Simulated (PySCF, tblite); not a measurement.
# C₆H₁₁FO₂Si: geometry, infrared bands and NMR shifts

Wanted: the infrared bands and NMR shifts of C₆H₁₁FO₂Si (`COC[Si@@H]1COC=C[C@H]1F`), by calculation.

Programs: tblite 0.8.0 and PySCF 2.14.0, with density-fitted response routines of our own. Each step states its level of theory. These are calculated values for one molecule in the gas phase, unless marked as measured. Atoms count from 0, in the outputs and in this text.

## Step 1: The molecule as given

21 atoms, charge 0, multiplicity 1; geometry from: force field or distance geometry start.

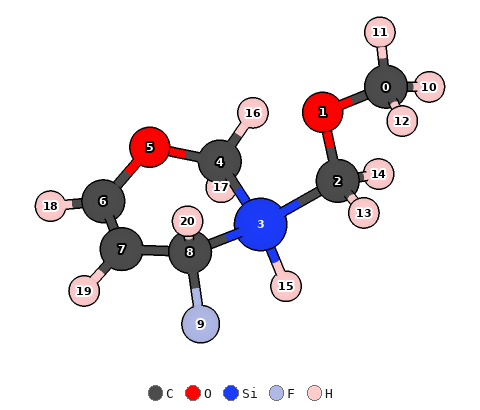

As it starts; carbon dark grey, oxygen red, silicon blue, fluorine light blue, hydrogen pink, atoms numbered; sticks join atoms by distance.

## Step 2: Optimising the geometry with GFN2-xTB

What the job is given:

```
{"job": {"kind": "relax", "xc": "GFN2-xTB", "basis": "xTB"}, "charge": 0, "multiplicity": 1}
C      3.306900     0.523500     0.605400
O      1.914300     0.629400     0.355400
C      1.480500    -0.666400     0.108600
Si    -0.343400    -0.751300    -0.251600
C     -0.785200     0.597800    -1.445300
O     -1.690200     1.476700    -0.797800
C     -2.816800     1.004000    -0.155700
C     -2.692800     0.090000     0.777300
C     -1.419800    -0.526300     1.228000
F     -1.780900    -1.806100     1.676500
H      3.815300     0.099000    -0.294400
H      3.760900     1.503700     0.840800
H      3.498900    -0.148400     1.465800
H      1.836200    -1.391500     0.862200
H      1.998300    -0.954500    -0.837400
H     -0.634500    -2.041200    -0.872000
H      0.164100     1.115800    -1.703800
H     -1.230700     0.106000    -2.339900
H     -3.829700     1.367000    -0.381400
H     -3.596200    -0.263900     1.254700
H     -0.963900     0.053800     2.058800
```

Launch:

```bash
$ OMP_NUM_THREADS=1 python probes_run.py task.json out
```

One launch serves the whole session: the jobs run in the order shown.

**Question.** This job is followed by: GFN2-xTB harmonic vibrations, gas phase; GIAO PBE0/pcSseg-1 NMR shielding, non-relativistic, gas phase. What will the session give for the following? strongest single infrared mode (GFN2-xTB); zero-point energy (GFN2-xTB); 13C shifts against TMS (PBE0/pcSseg-1); 1H shifts against TMS (PBE0/pcSseg-1, means over atoms taken as alike); 17O shifts against H2O (PBE0/pcSseg-1); 29Si shifts against TMS (PBE0/pcSseg-1); 19F shifts against CFCl3 (PBE0/pcSseg-1).

**Answer**, as computed:

```
                                                              quantity                                                     value
                             strongest single infrared mode (GFN2-xTB)                                     2247 cm⁻¹, 286 km/mol
                                          zero-point energy (GFN2-xTB)                                             99.7 kcal/mol
                                13C shifts against TMS (PBE0/pcSseg-1)                  151.3, 106.8, 81.6, 65.4, 61.3, 56.2 ppm
1H shifts against TMS (PBE0/pcSseg-1, means over atoms taken as alike)  6.19, 5.81, 5.09, 4.37, 4.24, 4.14, 3.53, 3.47, 3.13 ppm
                                17O shifts against H2O (PBE0/pcSseg-1)                                            100.8, 1.8 ppm
                               29Si shifts against TMS (PBE0/pcSseg-1)                                                 -46.8 ppm
                              19F shifts against CFCl3 (PBE0/pcSseg-1)                                                -257.6 ppm
```

What this shows: Over 111 steps the energy fell by 0.913 eV; of the close pairs, Si3–C8 changed most, 1.843 to 1.917 Å. No mode is imaginary among the 57: a minimum at this level. The strongest single mode, at 2247 cm⁻¹, moves mainly H15. GFN2-xTB is a fitted tight-binding method: band positions and strengths are rough. Its intensities can rank the bands wrongly. The most deshielded carbon is C6 (alkene carbon bearing oxygen), at 151.3 ppm: an sp2 carbon further deshielded by the attached heteroatom. The most deshielded hydrogen is H18 (hydrogen on an alkene carbon bearing oxygen), at 6.19 ppm: a vinylic proton, deshielded by the sp2 carbon and the C=C anisotropy. At PBE0/pcSseg-1: Shielding is most anisotropic at O5 (span 212 ppm, paramagnetic term -159 ppm).

Wall time with 21 atoms in the input: PBE0/pcSseg-1 NMR shielding in PySCF, 99 s, on one thread of Arm Neoverse N1. The hosts were shared, so the times are rough.
